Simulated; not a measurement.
SiS₂ (space group P-3m1, No. 164): the geometry relaxed with DFT PBE+D3(BJ), scalar-relativistic, plane waves, PAW; the starting structure was generated, so it need not be a known form of this composition.

```xyz
3
Lattice="3.2681 0.0000 0.0000 -1.6341 2.8303 0.0000 0.0000 0.0000 5.7502" Properties=species:S:1:pos:R:3 pbc="T T T"
Si    0.0000    0.0000    2.8751
S     0.0000    1.8869    4.1981
S     1.6341    0.9434    1.5521
```

Describe the stacking along c, naming the columns A, B, C as they first turn up.

S(A) – Si(B) – S(C) (three layers in 5.75 Å).

S layers alone: AC, the hexagonal close-packed type.

Si: one octahedral site in each hexagonal cell. One of the two gaps between S layers is empty, 3.10 Å wide.

Polytype symbol 1T, the symbol of a layered MX2 polytype (number of slabs in the repeat and lattice).

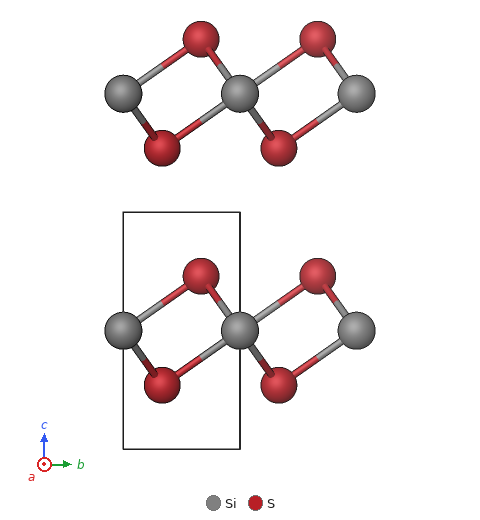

Projection along an edge of the hexagonal mesh, stacking direction c upwards. Every atom sits on one of the three columns of the mesh; call them A, B, C in the order in which they first turn up. The sequence starts with the first layer at or above the cell's origin.

Time and hardware: the PBE+D3(BJ) cell relaxation behind this (3 atoms in its input) needed 6.8 s on one thread of Intel Xeon Platinum 8488C (Sapphire Rapids), with a peak memory of 0.39 GiB. Command: `dft run input.yaml --threads 1 --pin off --max-ram 2048MiB --backend cpu --events-out ev --progress --plain --runs-dir out`. The host was shared, and the program was a development build.
